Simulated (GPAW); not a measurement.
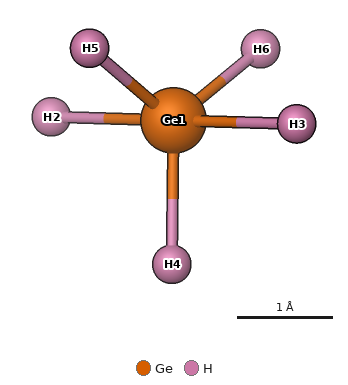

**Figure 1.** The input geometry (ball-and-stick view, seen at a tilt; atoms are numbered from 1 in the order of the input). Sticks mark near contacts. Bond lengths as drawn: Ge–H 1.51 to 1.78 Å.

Property calculation of GeH₅ (charge −1)

- system: GeH₅, charge −1, SMILES [H][Ge-]([H])([H])([H])[H]
- method: r2SCAN/plane waves, scalar-relativistic datasets (GPAW 26.7.0)

The geometry comes from this level: GFN2-xTB.

## Input (GeH5.py)
```python
from ase import Atoms
from gpaw import GPAW, PW

atoms = Atoms('GeHHHHH',
    positions=[[  0.000170,  -0.001050,   0.006590],
               [ -0.023480,  -0.005740,   1.768690],
               [  0.022000,   0.009450,  -1.774870],
               [  1.514900,   0.010990,   0.015670],
               [ -0.767040,   1.304120,   0.000050],
               [ -0.746540,  -1.317780,  -0.016130]])
atoms.center(vacuum=5.5)

calc = GPAW(mode=PW(500),
            charge=-1,
            xc='MGGA_X_R2SCAN+MGGA_C_R2SCAN',
            symmetry='off',
            mixer={'name': 'pulay', 'beta': 0.1, 'nmaxold': 5, 'weight': 1.0},
            maxiter=100,
            txt='GeH5.txt')
atoms.calc = calc

energy = atoms.get_potential_energy()
print(f'Energy = {energy:.5f} eV')
forces = atoms.get_forces()
print('Forces (eV/Ang)')
for symbol, f in zip(atoms.symbols, forces):
    print(f'{symbol:2} {f[0]:9.4f} {f[1]:9.4f} {f[2]:9.4f}')
homo, lumo = calc.get_homo_lumo()
print(f'HOMO = {homo:.3f} eV')
print(f'LUMO                    {lumo:.3f} eV')
print(f'Gap = {lumo - homo:.3f} eV')
```

Command:
```bash
python GeH5.py
```

## The program's output
```
Energy = -28.01418 eV
Forces (eV/Ang)
Ge    0.0218    0.0146   -0.0554
H     0.0067   -0.0125    0.0300
H    -0.0082   -0.0022    0.0215
H     0.7631    0.0033    0.0201
H    -0.4023    0.6803   -0.0110
H    -0.3881   -0.6844   -0.0062
HOMO = 1.091 eV
LUMO                    2.004 eV
Gap = 0.912 eV
```

## Summary

- outcome: converged
- energy relative to the program's reference atoms: −28.0142 eV
- largest force: 0.790 eV/Å
- hardware: 1 thread of Arm Neoverse V2, 24 GiB of memory available, shared host
- wall time: 54 s
- peak memory: 0.78 GiB
